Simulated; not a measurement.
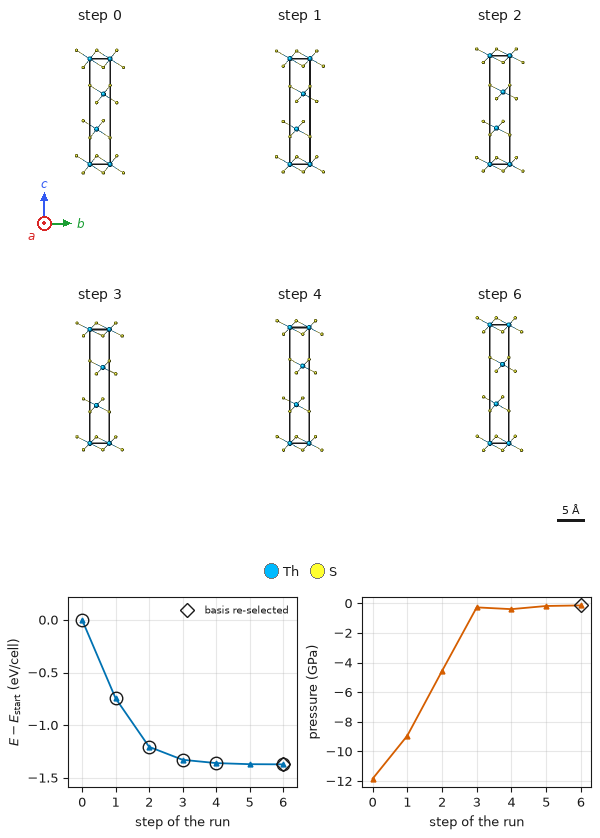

Frames of a relaxation of a crystal of ThS2 (built on the CdCl2 type) (coarse preliminary run), marked on the history of the run. The picture is a ball-and-stick view of the conventional cell (3 times the calculation's cell), seen along the a axis. Lengths and directions refer to the drawn axes.

All numbers below come from an electronic-structure code, DFT PBEsol, scalar-relativistic, plane waves, PAW.

The input:
```yaml
crystal:
  lattice:
    - [2.2266316997, 1.2855464112, 6.7319462299]
    - [-2.2266316997, 1.2855464112, 6.7319462299]
    - [0.0, -2.5710928225, 6.7319462299]
  atoms:
    - { symbol: Th, position: [0.0, 0.0, 0.0] }
    - { symbol: S, position: [0.252, 0.252, 0.252] }
    - { symbol: S, position: [0.748, 0.748, 0.748] }
basis:
  ecutwfc: 420
  ecutrho_ratio: 4
kpoints:
  mp_grid: { grid: [6, 6, 6] }
hamiltonian:
  xc: pbesol
scf:
  occupations: { method: gaussian, width: 0.05 }
output:
  forces: true
  stress: true
  eigenvalues: true
relax:
  f_tol: 0.04
  max_steps: 40
  cell: { stress_tol: 0.4, fix: [volume] }
```

Launched with:
```bash
dft run input.yaml --threads 4 --pin off --max-ram 4096MiB --backend cpu --events-out ev --progress --plain --runs-dir out
```

Describe the path.

Answer. The largest moves relative to the cell, 0.51 Å, are those of S2 and S3. S2 goes along +c. Th stays in place. The drawn cell changes at constant volume: a = b 4.453 → 4.201 Å (−5.7 %), c 20.196 → 22.696 Å (+12.4 %). Near-neighbour distances that change, for instance: Th1–S2 3.051 → 2.771 Å. Among the angles between lasting bonds that change: S2–Th1–S3 86.3° → 81.4°, Th1–S3–Th1 93.7° → 98.6°, S2–Th1–S2 93.7° → 98.6°. The space group stays R-3m (No. 166). The energy falls by 1.372 eV per cell of the calculation in 5 accepted moves (6 points after the start). The largest force component goes from 2.3 to 0.018 eV/Å. The pressure goes from −11.84 to −0.14 GPa. The SCF was repeated once at an unchanged geometry on a basis and grid sized afresh for the cell, which shifted the energy by 1.6 meV per cell of the calculation at most. Cost: 17 s on 4 threads of Arm Neoverse N1, on a shared host, peak memory 0.45 GiB. Energy changes below include the shifts from bases selected anew. From step 0 to 1: S atoms move most (0.20 Å), energy −0.745 eV per cell of the calculation. From step 1 to 2: S atoms move most (0.20 Å), energy −0.460 eV per cell of the calculation. From step 2 to 3: S atoms move most (0.12 Å), energy −0.123 eV per cell of the calculation. From step 3 to 4: S atoms move most (0.03 Å), energy −31.5 meV per cell of the calculation. From step 4 to 6: S atoms move most (0.02 Å), energy −12.0 meV per cell of the calculation.

```tsv
step	E − E(0), meV/atom	largest force component, eV/Å	pressure, GPa	note
0	0.00	2.3215	-11.84	
1	-248.36	1.4365	-8.94	
2	-401.85	0.4233	-4.57	
3	-442.91	0.3081	-0.28	
4	-453.40	0.1215	-0.39	
5	-456.84	0.0185	-0.18	
6	-457.39	0.0183	-0.14	same geometry, new basis
```
